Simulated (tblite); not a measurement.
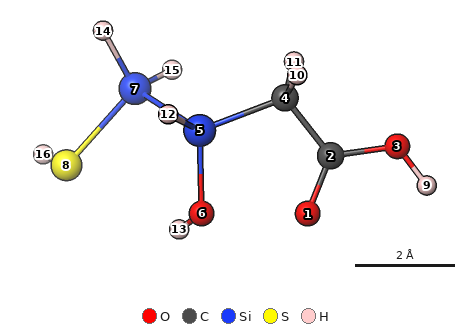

Figure 1. The input geometry (ball-and-stick view, seen at a tilt; atoms are numbered from 1 in the order of the input).

**Run report: C$_{2}$H$_{8}$O$_{3}$SSi$_{2}$, geometry relaxation (part 1 of 4)**

System: C$_{2}$H$_{8}$O$_{3}$SSi$_{2}$.
Method: GFN2-xTB geometry optimisation, gas phase (tblite 0.8.0).

It belongs to a series of runs on one base structure; here: H on C replaced by COOH.

### Input
```
{"job": {"kind": "relax", "xc": "GFN2-xTB", "basis": "xTB"}, "charge": 0, "multiplicity": 1}
O     -2.051300     1.204000     0.536200
C     -2.187000     0.269200    -0.304800
O     -3.262600     0.272700    -1.153900
C     -1.178200    -0.840300    -0.367400
Si     0.100100    -0.504000     0.940300
O     -0.221000     1.001500     1.662200
Si     2.180000    -0.445400     0.122200
S      3.255600     0.996700     1.312000
H     -3.922000     1.021100    -1.096900
H     -1.775400    -1.762600    -0.057600
H     -0.782100    -0.993700    -1.374200
H      0.087300    -1.558900     1.975900
H      0.485400     1.679200     1.522800
H      2.715800    -1.805200     0.243500
H      2.213200    -0.016900    -1.281100
H      4.334600     1.491400     0.576800
```

The first line tells a small driver script what to run in tblite; the rest is the geometry in Å.

Run as:
```bash
OMP_NUM_THREADS=1 python <driver script> task.json out
```

### What the program printed
```
step      E/eV     max force
  0    -742.45469    5.498
  1    -742.86915    6.652
  2    -743.17804    1.310
  3    -743.27698    1.052
  4    -743.50520    0.883
  5    -743.56131    0.509
  6    -743.60002    0.573
  7    -743.62800    0.594
  8    -743.67463    0.583
  9    -743.71756    0.601
 10    -743.75161    0.526
 11    -743.77152    0.301
 12    -743.78349    0.298
 13    -743.79330    0.240
 14    -743.80035    0.274
 15    -743.80568    0.219
 16    -743.80969    0.164
 17    -743.81306    0.141
 18    -743.81634    0.131
 19    -743.82045    0.160
 20    -743.82655    0.220
 21    -743.83510    0.363
 22    -743.84460    0.423
 23    -743.85359    0.329
 24    -743.86103    0.373
 25    -743.86809    0.230
 26    -743.87648    0.294
 27    -743.89312    0.441
 28    -743.90697    0.346
 29    -743.92452    0.539
 30    -743.93102    0.754
 31    -743.94188    0.319
 32    -743.94855    0.225
 33    -743.96005    0.323
 34    -743.96955    0.386
 35    -743.98090    0.314
 36    -743.98569    0.286
 37    -743.99041    0.192
 38    -743.99279    0.148
 39    -743.99644    0.141
 40    -743.99945    0.148
 41    -744.00387    0.156
 42    -744.00706    0.125
 43    -744.00936    0.094
 44    -744.01092    0.098
 45    -744.01216    0.112
 46    -744.01321    0.081
 47    -744.01416    0.120
 48    -744.01503    0.068
 49    -744.01586    0.075
 50    -744.01663    0.075
 51    -744.01718    0.055
 52    -744.01773    0.059
 53    -744.01835    0.066
 54    -744.01908    0.086
 55    -744.01987    0.093
 56    -744.02064    0.089
 57    -744.02137    0.085
 58    -744.02210    0.087
 59    -744.02294    0.092
 60    -744.02386    0.081
 61    -744.02470    0.073
 62    -744.02539    0.079
 63    -744.02608    0.081
 64    -744.02710    0.112
 65    -744.02869    0.155
 66    -744.03073    0.157
 67    -744.03276    0.152
 68    -744.03445    0.099
 69    -744.03506    0.274
 70    -744.03683    0.149
 71    -744.03872    0.130
 72    -744.04313    0.412
 73    -744.04523    0.203
 74    -744.04696    0.081
 75    -744.04734    0.310
 76    -744.04887    0.086
 77    -744.04981    0.085
 78    -744.05668    0.153
 79    -744.06114    0.175
 80    -744.06449    0.088
 81    -744.06639    0.228
 82    -744.06844    0.179
 83    -744.06959    0.089
 84    -744.07088    0.150
 85    -744.07226    0.156
 86    -744.07416    0.179
 87    -744.07567    0.142
 88    -744.07664    0.152
 89    -744.07715    0.072
 90    -744.07755    0.123
 91    -744.07818    0.117
 92    -744.07889    0.089
 93    -744.07961    0.103
 94    -744.08050    0.106
 95    -744.08123    0.083
 96    -744.08167    0.046
 97    -744.08196    0.050
 98    -744.08227    0.104
 99    -744.08262    0.081
100    -744.08305    0.080
101    -744.08356    0.051
102    -744.08371    0.045
103    -744.08393    0.041
104    -744.08433    0.038
105    -744.08468    0.055
106    -744.08499    0.054
107    -744.08515    0.032
108    -744.08524    0.064
109    -744.08535    0.032
110    -744.08554    0.029
111    -744.08587    0.058
112    -744.08624    0.070
113    -744.08657    0.054
114    -744.08685    0.057
115    -744.08722    0.053
116    -744.08785    0.058
117    -744.08874    0.095
118    -744.08913    0.246
119    -744.08624    0.488
120    -744.09032    0.095
121    -744.09079    0.095
122    -744.08981    0.400
123    -744.09271    0.130
124    -744.09359    0.101
125    -744.09006    0.584
126    -744.09553    0.108
127    -744.09660    0.103
128    -744.09536    0.523
129    -744.09957    0.072
130    -744.10084    0.076
131    -744.10224    0.345
132    -744.10511    0.105
133    -744.10641    0.121
134    -744.10988    0.119
135    -744.11148    0.135
136    -744.11488    0.144
137    -744.12089    0.168
138    -744.12446    0.572
139    -744.12257    0.752
140    -744.14238    0.514
141    -744.11144    1.568
142    -744.15632    0.233
143    -744.16205    0.285
144    -744.17059    0.293
145    -744.17799    0.470
146    -744.17047    0.453
147    -744.18597    0.317
148    -744.19117    0.346
149    -744.20033    0.395
150    -744.20754    0.370
151    -744.21425    0.280
152    -744.21935    0.378
153    -744.22528    0.343
154    -744.22999    0.194
155    -744.23426    0.324
156    -744.23659    0.165
157    -744.23840    0.152
158    -744.24057    0.090
159    -744.24139    0.127
160    -744.24214    0.088
161    -744.24318    0.108
162    -744.24391    0.095
163    -744.24501    0.071
164    -744.24703    0.094
165    -744.24886    0.099
166    -744.25024    0.087
167    -744.25112    0.072
168    -744.25183    0.062
169    -744.25264    0.086
170    -744.25355    0.100
171    -744.25478    0.086
172    -744.25622    0.098
173    -744.25757    0.100
174    -744.25870    0.081
175    -744.25940    0.058
176    -744.25980    0.062
177    -744.26030    0.041
178    -744.26077    0.047
179    -744.26114    0.042
180    -744.26136    0.040
181    -744.26166    0.048
182    -744.26196    0.047
183    -744.26229    0.051
184    -744.26259    0.043
185    -744.26283    0.035
186    -744.26301    0.027
187    -744.26315    0.039
188    -744.26329    0.044
189    -744.26343    0.032
190    -744.26352    0.027
191    -744.26360    0.023
192    -744.26368    0.025
193    -744.26381    0.044
194    -744.26400    0.054
195    -744.26420    0.043
196    -744.26436    0.039
197    -744.26448    0.033
198    -744.26461    0.033
199    -744.26473    0.035
200    -744.26484    0.022
201    -744.26492    0.024
202    -744.26500    0.028
203    -744.26510    0.023
204    -744.26521    0.028
205    -744.26536    0.035
206    -744.26557    0.043
207    -744.26587    0.039
208    -744.26622    0.035
209    -744.26652    0.034
210    -744.26671    0.044
211    -744.26691    0.046
212    -744.26714    0.038
213    -744.26743    0.032
214    -744.26761    0.025
215    -744.26772    0.022
216    -744.26779    0.031
217    -744.26787    0.025
218    -744.26799    0.026
219    -744.26819    0.034
220    -744.26853    0.059
221    -744.26905    0.079
222    -744.26959    0.111
223    -744.27037    0.088
224    -744.27116    0.088
225    -744.27232    0.057
226    -744.27282    0.045
227    -744.27401    0.089
228    -744.27517    0.105
229    -744.27622    0.083
230    -744.27693    0.079
231    -744.27737    0.060
232    -744.27782    0.065
233    -744.27800    0.104
234    -744.27865    0.048
235    -744.27905    0.049
236    -744.27957    0.062
237    -744.28014    0.061
238    -744.28056    0.064
239    -744.28100    0.051
240    -744.28142    0.082
241    -744.28162    0.055
242    -744.28183    0.031
243    -744.28200    0.045
244    -744.28212    0.029
245    -744.28226    0.034
246    -744.28240    0.044
247    -744.28267    0.033
248    -744.28297    0.047
249    -744.28324    0.039
250    -744.28343    0.036
251    -744.28367    0.038
252    -744.28395    0.059
253    -744.28418    0.073
254    -744.28452    0.077
255    -744.28480    0.066
256    -744.28503    0.033
257    -744.28517    0.043
258    -744.28535    0.024
259    -744.28545    0.024
260    -744.28556    0.026
261    -744.28561    0.019
262    -744.28564    0.013
263    -744.28566    0.008
```

### Trajectory as extended XYZ (Å, eV, eV/Å), 50 of the 264 frames kept, from step=0 to step=263
```
16
Properties=species:S:1:pos:R:3:forces:R:3 step=0 energy=-742.45469
O    -2.0513    1.2040    0.5362   -2.5790  -2.8120  -3.9580
C    -2.1870    0.2692   -0.3048   -0.3510   3.8100   2.3440
O    -3.2626    0.2727   -1.1539    0.4770  -0.1720   0.1750
C    -1.1782   -0.8403   -0.3674   -2.1360  -0.9630  -0.2560
Si    0.1001   -0.5040    0.9403    0.0140   1.9330   2.2380
O    -0.2210    1.0015    1.6622    3.0800  -1.2870  -0.1700
Si    2.1800   -0.4454    0.1222    0.6250  -0.0790  -0.6960
S     3.2556    0.9967    1.3120    0.8600   0.4310  -0.4220
H    -3.9220    1.0211   -1.0969    1.2130  -0.7160   0.4380
H    -1.7754   -1.7626   -0.0576    0.7500   0.8880  -0.6650
H    -0.7821   -0.9937   -1.3742   -0.3290  -0.0060   0.1420
H     0.0873   -1.5589    1.9759   -0.3480   0.1800  -0.0140
H     0.4854    1.6792    1.5228   -0.9650  -0.7640   0.4620
H     2.7158   -1.8052    0.2435    0.3430   0.2180  -0.0810
H     2.2132   -0.0169   -1.2811    0.3400   0.0050   0.0740
H     4.3346    1.4914    0.5768   -0.9940  -0.6650   0.3880
16
Properties=species:S:1:pos:R:3:forces:R:3 step=5 energy=-743.56131
O    -2.2498    1.2557    0.4306    0.0140  -0.0880  -0.1470
C    -2.2518    0.3116   -0.3177    0.1090  -0.0580   0.1860
O    -3.2396    0.1938   -1.2168   -0.0140   0.0520   0.0090
C    -1.2511   -0.7977   -0.3294    0.0760  -0.2980   0.1140
Si    0.1164   -0.4868    0.9872    0.0500   0.1430  -0.0470
O    -0.0382    0.9148    1.7633    0.2480   0.2710   0.2430
Si    2.2094   -0.4520    0.0801    0.0430   0.0140  -0.0380
S     3.2815    1.0054    1.3029   -0.4050  -0.2610   0.1630
H    -3.8064    0.9653   -1.0467   -0.2400  -0.1260  -0.3260
H    -1.7669   -1.7410   -0.1133   -0.1130   0.2670   0.1200
H    -0.8536   -0.9739   -1.3318   -0.0860   0.3560  -0.0230
H     0.0271   -1.5342    1.9999   -0.2150   0.0000   0.1600
H     0.4722    1.7071    1.5605   -0.3290  -0.3320   0.1400
H     2.7890   -1.7807    0.2288    0.3530   0.0710  -0.0830
H     2.2779   -0.0035   -1.3042    0.2790   0.0640  -0.0820
H     4.2764    1.4251    0.5627    0.2310  -0.0760  -0.3900
16
Properties=species:S:1:pos:R:3:forces:R:3 step=11 energy=-743.77152
O    -2.2977    1.2867    0.3964    0.0780   0.1920   0.2180
C    -2.2801    0.3114   -0.3031   -0.0570   0.2200  -0.0300
O    -3.2264    0.1391   -1.2436   -0.0650  -0.0570   0.0320
C    -1.2601   -0.7748   -0.2846   -0.1110   0.1690  -0.0050
Si    0.1360   -0.4766    1.0238   -0.0970  -0.0920  -0.1420
O     0.0767    0.8574    1.9315   -0.0700  -0.1300  -0.0920
Si    2.2274   -0.4776    0.0276   -0.0540  -0.0210   0.0530
S     3.2556    0.9635    1.2822   -0.0410   0.0230   0.0410
H    -3.8590    0.8761   -1.1827    0.0350  -0.1230  -0.1000
H    -1.8197   -1.6905   -0.0685    0.2580   0.0370  -0.0980
H    -0.9075   -0.8355   -1.3173    0.0820  -0.2340   0.1030
H    -0.0879   -1.4864    2.0541    0.0100  -0.0430   0.0770
H     0.3902    1.7039    1.6228   -0.1330   0.1100   0.0910
H     2.9746   -1.7251    0.1776    0.0360   0.0190  -0.0780
H     2.4325    0.0270   -1.3359    0.0050  -0.0320   0.0570
H     4.2376    1.3104    0.4756    0.1240  -0.0380  -0.1270
16
Properties=species:S:1:pos:R:3:forces:R:3 step=16 energy=-743.80969
O    -2.2922    1.3199    0.4142   -0.0510   0.0190  -0.1020
C    -2.2840    0.3479   -0.2919    0.0190  -0.0200  -0.0090
O    -3.2269    0.1308   -1.2256    0.0080   0.0060   0.0060
C    -1.2649   -0.7431   -0.2818    0.0950   0.0030   0.0060
Si    0.1258   -0.4902    1.0175    0.1110  -0.0400   0.1090
O     0.0748    0.8337    1.9345   -0.0730   0.0110   0.0250
Si    2.2233   -0.4862    0.0315    0.0490  -0.0190   0.0110
S     3.2559    0.9658    1.2714    0.1130   0.0620  -0.1020
H    -3.8819    0.8453   -1.2351   -0.0060   0.0290   0.0450
H    -1.7878   -1.6746   -0.0735   -0.0770  -0.0180   0.0400
H    -0.8964   -0.8526   -1.3015    0.0380   0.0500  -0.0540
H    -0.1030   -1.4844    2.0718    0.0340   0.0000  -0.0560
H     0.3327    1.7099    1.6574   -0.1330   0.0160   0.0350
H     3.0136   -1.7120    0.1503   -0.0230  -0.0030  -0.0270
H     2.4570    0.0242   -1.3262   -0.0630  -0.0220   0.0300
H     4.2463    1.2747    0.4430   -0.0440  -0.0740   0.0430
16
Properties=species:S:1:pos:R:3:forces:R:3 step=21 energy=-743.83510
O    -2.3080    1.3620    0.3756    0.1800  -0.0220   0.0220
C    -2.2725    0.3685   -0.2982    0.0170  -0.0780  -0.0960
O    -3.2260    0.1180   -1.2159    0.0270  -0.0550  -0.0530
C    -1.2364   -0.7219   -0.2749   -0.1270   0.0150   0.0140
Si    0.1611   -0.5039    1.0425   -0.2860   0.1780  -0.1340
O     0.0318    0.8171    1.9558    0.0090  -0.0110   0.0920
Si    2.2455   -0.4936    0.0500   -0.0250   0.0560   0.0250
S     3.2840    0.9921    1.2370   -0.0790  -0.0390   0.0980
H    -3.8879    0.8294   -1.2405    0.0910  -0.0530   0.0780
H    -1.7842   -1.6469   -0.0640    0.0840   0.1210  -0.0310
H    -0.8668   -0.8384   -1.2994   -0.0260   0.0720   0.1400
H    -0.0926   -1.5045    2.0732    0.0540  -0.0910   0.0560
H     0.1960    1.7241    1.7075   -0.1130  -0.0690  -0.0370
H     3.0387   -1.7159    0.1137    0.0470  -0.0730   0.0530
H     2.4343    0.0103   -1.3101   -0.0580   0.0290  -0.1040
H     4.2754    1.2127    0.4039    0.2030   0.0210  -0.1230
16
Properties=species:S:1:pos:R:3:forces:R:3 step=27 energy=-743.89312
O    -2.2481    1.4375    0.2776    0.1000   0.0780   0.0800
C    -2.2361    0.3984   -0.3268   -0.0080   0.1610  -0.0820
O    -3.2023    0.0848   -1.2039   -0.1160   0.0100   0.0420
C    -1.2059   -0.6732   -0.2548   -0.0730  -0.1150  -0.0380
Si    0.1400   -0.4748    1.0824    0.3890  -0.0250   0.1000
O    -0.0625    0.7873    2.0608   -0.0040   0.4310  -0.0920
Si    2.2511   -0.4937    0.0828   -0.0570   0.0660  -0.0670
S     3.3717    1.0268    1.1539    0.0170  -0.1150  -0.0500
H    -3.8780    0.7811   -1.2209    0.0070  -0.0020  -0.0420
H    -1.7594   -1.5872   -0.0635   -0.0440  -0.2100  -0.0170
H    -0.8031   -0.7849   -1.2584    0.0910  -0.0080  -0.1000
H    -0.0321   -1.5536    2.0565   -0.0260  -0.0250   0.0120
H    -0.1628    1.7052    1.7833   -0.0590  -0.4220   0.0880
H     3.0815   -1.7177    0.0799   -0.1850   0.2070   0.1200
H     2.3453   -0.0130   -1.3069   -0.0510  -0.0290   0.0280
H     4.3931    1.0860    0.3140    0.0190  -0.0010   0.0200
16
Properties=species:S:1:pos:R:3:forces:R:3 step=32 energy=-743.94855
O    -2.1319    1.5027    0.2004    0.0600  -0.0760  -0.0460
C    -2.1801    0.4305   -0.3492    0.0220  -0.0160   0.0110
O    -3.1901    0.0869   -1.1597   -0.0770  -0.0370   0.0800
C    -1.1740   -0.6698   -0.2487    0.0180  -0.0020   0.0370
Si    0.1495   -0.4385    1.1310    0.0460  -0.1580  -0.0540
O    -0.1640    0.7906    2.1267    0.0200   0.1550  -0.1490
Si    2.2232   -0.4553    0.1014    0.0750   0.1500  -0.0260
S     3.4631    1.0272    1.0691    0.0370   0.0670   0.0780
H    -3.8768    0.7700   -1.1893    0.0360   0.1000  -0.0180
H    -1.7329   -1.5933   -0.0893    0.0250   0.0360  -0.0250
H    -0.7236   -0.7704   -1.2382    0.0210   0.0120   0.0390
H     0.0478   -1.5963    2.0190   -0.1010   0.0010   0.1090
H    -0.4847    1.6419    1.8133   -0.0200  -0.2180   0.0520
H     3.0328   -1.6806    0.1082   -0.1060   0.0290   0.0800
H     2.2182   -0.0416   -1.3023    0.0130   0.0430  -0.1400
H     4.5159    1.0050    0.2637   -0.0700  -0.0830  -0.0290
16
Properties=species:S:1:pos:R:3:forces:R:3 step=38 energy=-743.99279
O    -2.0450    1.5143    0.1538    0.0130   0.0070  -0.0210
C    -2.1512    0.4226   -0.3494    0.0130   0.0050   0.0110
O    -3.2097    0.0849   -1.0992    0.0160  -0.0250   0.0490
C    -1.1588   -0.6873   -0.2433   -0.0270  -0.0220  -0.0310
Si    0.1631   -0.4587    1.1406   -0.0760   0.0120  -0.0060
O    -0.1635    0.7862    2.1134   -0.0360   0.1060  -0.0530
Si    2.2125   -0.3740    0.0812    0.0050   0.0250   0.0420
S     3.5150    1.0443    1.0685   -0.0790   0.0190  -0.0770
H    -3.8512    0.8100   -1.1745    0.0850   0.0220   0.0610
H    -1.7181   -1.6127   -0.1209   -0.0190  -0.0280   0.0170
H    -0.6822   -0.7669   -1.2214    0.0090   0.0170  -0.0180
H     0.0411   -1.6073    2.0421   -0.0350   0.0060   0.0170
H    -0.6254    1.5698    1.8019    0.0130  -0.1360  -0.0120
H     2.9488   -1.6361    0.1743    0.0250  -0.0250  -0.0520
H     2.1727   -0.0314   -1.3512    0.0990   0.0630   0.0910
H     4.5441    0.9513    0.2400   -0.0070  -0.0440  -0.0170
```

The GFN2-xTB geometry optimisation behind this (16 atoms in its input) took 4.1 s (wall time) on one thread of Arm Neoverse N1, with a peak memory of 0.18 GiB. The host was shared with other jobs, which can slow a run.
